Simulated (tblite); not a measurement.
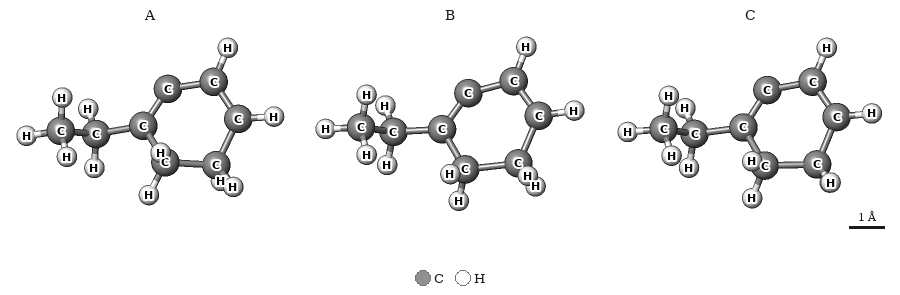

3 geometries from one relaxation of C₈H₁₁ (multiplicity 2), in shuffled order. A ball-and-stick model, seen from a free direction.

Level of theory: tblite 0.8.0, GFN2-xTB geometry optimisation, gas phase. 

Q: Put them in the order of the run, from the start to the converged end.

A: B, C, A. They are steps 0, 32, 87, at +28.0 kJ/mol, +4.97 kJ/mol relative to the last. The atom that moves furthest after the best rigid fit is an H atom (0.77 Å). By element the largest moves are H 0.77 Å, C 0.36 Å. Near-neighbour distances that change, for instance: C–C 1.581 → 1.531 Å, C–C 1.529 → 1.502 Å, C–H 1.114 → 1.094 Å, C–C 1.515 → 1.535 Å. Bond angles that change, for instance: C–C–C 138.0° → 127.3°, C–C–C 118.2° → 111.7°, C–C–C 114.0° → 109.1°. The energy falls by 28.0 kJ/mol in 87 geometry steps. Cost: 0.64 s on 1 thread of Arm Neoverse V1, on a shared host.
